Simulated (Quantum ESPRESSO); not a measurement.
# 1T-HfSSe, 1 layer, stepped through the field along the normal, part 2 of 4

Wanted: a table for 1T-HfSSe, 1 layer against the field along the normal, and what can be fitted to it.

Quantum ESPRESSO 7.5; plane-wave DFT, PBE, GBRV ultrasoft pseudopotentials.

So far. Step 2 (Variable-cell relaxation of the reference):  The last row is no step: it is a fresh SCF in the final cell with a new plane-wave basis, -1 meV from the row before.

## Step 3: SCF with pw.x, 0 V/Å

The self-consistent run of this member.

Level of this step: plane-wave DFT, PBE, GBRV ultrasoft pseudopotentials (Quantum ESPRESSO 7.5).

Input file m0.scf.in:

```
&control
  prefix = 'm0.scf'
  outdir = './out'
  pseudo_dir = './pseudo'
  calculation = 'scf'
  tprnfor = .true.
  tefield = .true.
  dipfield = .true.
/
&system
  ibrav = 0
  nat = 3
  ntyp = 3
  ecutwfc = 40
  ecutrho = 200
  occupations = 'smearing'
  smearing = 'fd'
  degauss = 0.002
  edir = 3
  emaxpos = 0.97
  eopreg = 0.04
  eamp = 0.0
  nbnd = 18
/
&electrons
  conv_thr = 1e-09
  mixing_beta = 0.4
  electron_maxstep = 120
  mixing_mode = 'plain'
/
ATOMIC_SPECIES
  Se  78.9710  se_pbe_v1.uspp.F.UPF
  Hf  178.4900  hf_pbe_v1.uspp.F.UPF
  S   32.0600  s_pbe_v1.4.uspp.F.UPF
CELL_PARAMETERS angstrom
  3.67791337200000 0.00000000000000 0.00000000000000
  -1.83895668600000 3.18516641300000 0.00000000000000
  0.00000000000000 0.00000000000000 20.36212157500000
ATOMIC_POSITIONS crystal
  Se  0.666666666700 0.333333333300 0.425662042700
  Hf  0.000000000000 0.000000000000 0.505825737200
  S   0.333333333300 0.666666666700 0.574471910900
K_POINTS automatic
  12 12 1 0 0 0
```

Command:

```console
OMP_NUM_THREADS=1 mpirun -n 4 pw.x -nk 4 -in m0.scf.in > m0.scf.out
```

Output:

```text
[banner, memory and clock lines left out]
Program PWSCF v.7.5 starts
[citation notice left out]

[...]
bravais-lattice index     =            0
     lattice parameter (alat)  =       6.9502  a.u.
     unit-cell volume          =    1609.7308 (a.u.)^3
     number of atoms/cell      =            3
     number of atomic types    =            3
     number of electrons       =        24.00
     number of Kohn-Sham states=           18
     kinetic-energy cutoff     =      40.0000  Ry
     charge density cutoff     =     200.0000  Ry
     scf convergence threshold =      1.0E-09
     mixing beta               =       0.4000
     number of iterations used =            8  plain     mixing
     Exchange-correlation=  SLA  PW   PBX  PBC
                           (   1   4   3   4   0   0   0)

[...]
PseudoPot. # 1 for Se read from file:
     ./pseudo/se_pbe_v1.uspp.F.UPF
     Pseudo is Ultrasoft + core correction, Zval =  6.0
     Generated by new atomic code, or converted to UPF format
     Using radial grid of  877 points,  6 beta functions with:
                l(1) =   0
                l(2) =   0
                l(3) =   1
                l(4) =   1
                l(5) =   2
                l(6) =   2
     Q(r) pseudized with  8 coefficients,  rinner =    1.300   1.300   1.300
                                                       1.300   1.300

     PseudoPot. # 2 for Hf read from file:
     ./pseudo/hf_pbe_v1.uspp.F.UPF
     Pseudo is Ultrasoft + core correction, Zval = 12.0
     Generated by new atomic code, or converted to UPF format
     Using radial grid of  921 points,  8 beta functions with:
                l(1) =   0
                l(2) =   0
                l(3) =   0
                l(4) =   1
                l(5) =   1
                l(6) =   2
                l(7) =   2
                l(8) =   3
     Q(r) pseudized with  6 coefficients,  rinner =    1.200   1.200   1.200
                                                       1.200   1.200   1.200
                                                       1.200

     PseudoPot. # 3 for S  read from file:
     ./pseudo/s_pbe_v1.4.uspp.F.UPF
     Pseudo is Ultrasoft + core correction, Zval =  6.0
     Generated by new atomic code, or converted to UPF format
     Using radial grid of  907 points,  6 beta functions with:
                l(1) =   0
                l(2) =   0
                l(3) =   1
                l(4) =   1
                l(5) =   2
                l(6) =   2
     Q(r) pseudized with  8 coefficients,  rinner =    1.300   1.300   1.300
                                                       1.300   1.300

     atomic species   valence    mass     pseudopotential
     Se                6.00    78.97100     Se( 1.00)
     Hf               12.00   178.49000     Hf( 1.00)
     S                 6.00    32.06000     S ( 1.00)

     No symmetry found

[...]
number of k points=    74  Fermi-Dirac smearing, width (Ry)=  0.0020
[...]
Dense  grid:    76985 G-vectors     FFT dimensions: (  32,  32, 180)

     Smooth grid:    54671 G-vectors     FFT dimensions: (  27,  27, 160)

     Check: negative core charge=   -0.000013

     Initial potential from superposition of free atoms

     starting charge      21.9999, renormalised to      24.0000

     negative rho (up, down):  1.126E-01 0.000E+00

     Adding external electric field

     Computed dipole along edir(3) :
        Dipole                0.2416 Ry au,          0.6141 Debye
        Dipole field          0.0019 Ry au,

        Potential amp.       -0.1394 Ry
        Total length         36.9397 bohr

     Starting wfcs are   21 randomized atomic wfcs

     per-process dynamical memory:    93.3 Mb

     Self-consistent Calculation

     iteration #  1     ecut=    40.00 Ry     beta= 0.40
     Davidson diagonalization with overlap
     ethr =  1.00E-02,  avg # of iterations =  4.2

     negative rho (up, down):  1.089E-01 0.000E+00

     Adding external electric field

     Computed dipole along edir(3) :
        Dipole               -0.1510 Ry au,         -0.3837 Debye
        Dipole field         -0.0012 Ry au,

        Potential amp.        0.0871 Ry
        Total length         36.9397 bohr

     total energy              =    -226.91124274 Ry
     estimated scf accuracy    <       1.08520967 Ry

     iteration #  2     ecut=    40.00 Ry     beta= 0.40
[...]
negative rho (up, down):  1.084E-01 0.000E+00

[...]
Dipole                0.4204 Ry au,          1.0686 Debye
[...]
total energy              =    -226.92694516 Ry
     estimated scf accuracy    <       0.26324210 Ry

     iteration #  3     ecut=    40.00 Ry     beta= 0.40
[...]
negative rho (up, down):  1.083E-01 0.000E+00

[...]
Dipole               -0.1296 Ry au,         -0.3295 Debye
[...]
total energy              =    -226.91373950 Ry
     estimated scf accuracy    <       0.49640596 Ry

     iteration #  4     ecut=    40.00 Ry     beta= 0.40
[...]
negative rho (up, down):  1.087E-01 0.000E+00

[...]
Dipole               -0.0133 Ry au,         -0.0337 Debye
[...]
total energy              =    -226.98145135 Ry
     estimated scf accuracy    <       0.06155498 Ry

     iteration #  5     ecut=    40.00 Ry     beta= 0.40
[...]
negative rho (up, down):  1.095E-01 0.000E+00

[...]
Dipole                0.0098 Ry au,          0.0249 Debye
[...]
total energy              =    -226.98784278 Ry
     estimated scf accuracy    <       0.00323684 Ry

     iteration #  6     ecut=    40.00 Ry     beta= 0.40
[...]
negative rho (up, down):  1.099E-01 0.000E+00

[...]
Dipole               -0.0036 Ry au,         -0.0091 Debye
[...]
total energy              =    -226.98821800 Ry
     estimated scf accuracy    <       0.00055352 Ry

[...]
iteration # 10     ecut=    40.00 Ry     beta= 0.40
[...]
negative rho (up, down):  1.101E-01 0.000E+00

[...]
Dipole                0.0018 Ry au,          0.0047 Debye
[...]
total energy              =    -226.98831025 Ry
     estimated scf accuracy    <       0.00000017 Ry

     iteration # 11     ecut=    40.00 Ry     beta= 0.40
[...]
negative rho (up, down):  1.101E-01 0.000E+00

[...]
Dipole                0.0018 Ry au,          0.0047 Debye
[...]
total energy              =    -226.98831042 Ry
     estimated scf accuracy    <          9.6E-09 Ry

     iteration # 12     ecut=    40.00 Ry     beta= 0.40
[...]
negative rho (up, down):  1.101E-01 0.000E+00

[...]
Dipole                0.0018 Ry au,          0.0047 Debye
[...]
total energy              =    -226.98831042 Ry
     estimated scf accuracy    <          1.3E-09 Ry

     iteration # 13     ecut=    40.00 Ry     beta= 0.40
[...]
negative rho (up, down):  1.101E-01 0.000E+00

[...]
Dipole                0.0018 Ry au,          0.0047 Debye
[...]
End of self-consistent calculation

          k = 0.0000 0.0000 0.0000 (  6767 PWs)   bands (ev):

   -64.1818 -32.8287 -32.7429 -32.7429 -15.0579 -13.8308  -6.2594  -4.6380
    -4.6380  -3.0640  -1.7840  -1.7840  -0.1516  -0.1516   0.4294   2.5629
     3.0749   3.1524

          k = 0.0000 0.0962 0.0000 (  6802 PWs)   bands (ev):

   -64.1815 -32.8265 -32.7543 -32.7455 -14.9828 -13.8279  -6.1722  -4.8375
    -4.6051  -2.9059  -2.3530  -2.0091  -0.1285   0.1175   0.6230   2.7428
     2.8943   3.2416

[...]
the Fermi energy is    -1.4086 ev

!    total energy              =    -226.98831042 Ry
     estimated scf accuracy    <          1.6E-10 Ry
     smearing contrib. (-TS)   =      -0.00000000 Ry
     internal energy E=F+TS    =    -226.98831042 Ry

     The total energy is F=E-TS. E is the sum of the following terms:
     one-electron contribution =    -726.96843628 Ry
     hartree contribution      =     363.14101427 Ry
     xc contribution           =    -113.91382028 Ry
     ewald contribution        =     250.75293183 Ry
     electric field correction =       0.00000003 Ry

     convergence has been achieved in  13 iterations

     negative rho (up, down):  1.101E-01 0.000E+00

     Forces acting on atoms (cartesian axes, Ry/au):

     atom    1 type  1   force =     0.00000004    0.00000006   -0.00313353
     atom    2 type  2   force =    -0.00000003   -0.00000006    0.00011666
     atom    3 type  3   force =    -0.00000001    0.00000001    0.00301687

     Total force =     0.004351     Total SCF correction =     0.000036

[...]
```

Run time: 52 s. Hardware: 4 MPI ranks of AMD EPYC 7R13 (Zen 3), shared host; peak memory 0.97 GiB.

Numbers from this step:

```
free energy                          : -3088.3333 eV
Fermi energy                         : -1.409 eV
dipole along the normal              : 9.79e-4 e·Å
valence top, on the run's zero       : -1.784 eV
conduction bottom, on the run's zero : -1.013 eV
gap by band count                    : 0.7713 eV
```

## Step 4: Potential by pp.x, 0 V/Å

plot_num = 11 writes the bare and Hartree potential, from which vacuum levels or, in a crystal, the mean potential are read.

Input file m0.pot.in:

```
&inputpp
  prefix = 'm0.scf'
  outdir = './out'
  filplot = 'm0.pot.dat'
  plot_num = 11
/
```

Command:

```console
OMP_NUM_THREADS=1 mpirun -n 4 pp.x -in m0.pot.in > m0.pot.out
```

Output:

```text
[banner, memory and clock lines left out]
Program POST-PROC v.7.5 starts

          URL

     ./out/m0.scf.save/

     IMPORTANT: XC functional enforced from input :
     Exchange-correlation= PBE
                           (   1   4   3   4   0   0   0)
     Any further DFT definition will be discarded
     Please, verify this is what you really want

     Check: negative core charge=   -0.000013

     negative rho (up, down):  1.101E-01 0.000E+00

     Adding external electric field

     Computed dipole along edir(3) :
        Dipole                0.0018 Ry au,          0.0047 Debye
        Dipole field          0.0000 Ry au,

        Potential amp.       -0.0011 Ry
        Total length         36.9397 bohr

     Calling punch_plot, plot_num =  11

     Adding external electric field

     Computed dipole along edir(3) :
        Dipole                0.0018 Ry au,          0.0047 Debye
        Dipole field          0.0000 Ry au,

        Potential amp.       -0.0011 Ry
        Total length         36.9397 bohr

     Writing data to file  m0.pot.dat
     Message from routine chdens:
     namelist plot not found or invalid, exiting
```

The job ended after 1.9 s (4 MPI ranks; peak memory 0.16 GiB; 6.8 s of CPU time).

Numbers from this step:

```
slope of the potential above                                          : 2.08e-5 eV/Å
upper vacuum line continued to the top atoms, over the valence top    : 5.746 eV
slope of the potential below                                          : -2.32e-5 eV/Å
lower vacuum line continued to the bottom atoms, over the valence top : 5.761 eV
vacuum level at the upper face over the valence top of the mesh       : 5.746 eV
vacuum level at the lower face over the valence top of the mesh       : 5.761 eV
```

Electrostatic potential energy of an electron, with the sawtooth; zero at the highest filled level of the SCF mesh. Table of potential energy, planar mean by z:

```
z (Å)  potential energy, planar mean (eV)
    0                                5.76
    2                                5.76
    4                                5.76
    6                                5.75
    8                              -0.185
   10                               -5.35
   12                               -5.98
   14                                5.72
   16                                5.75
   18                                5.75
   20                                5.75
```

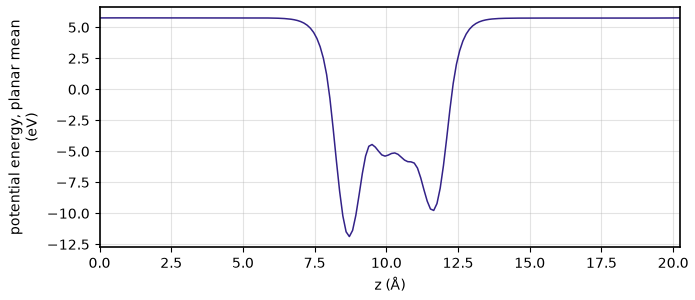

Potential energy, planar mean against z.

(Continued in part 3 of 4.)

[Logs are printed without paths, hosts, clocks, repeated set-up lines and the standing remarks that a program may print on its own settings, such as how far it seeks lower states.]

[Hosts, paths, dates, database ids (printed as entryN), source tags and the programs' standing remarks are cut or masked in the printed files.]

[Maps of the electrostatic potential energy from the unnamed code leave out the sawtooth potential of an applied field or a dipole correction, so their vacuum need not be flat; planar profiles and work functions include it.]
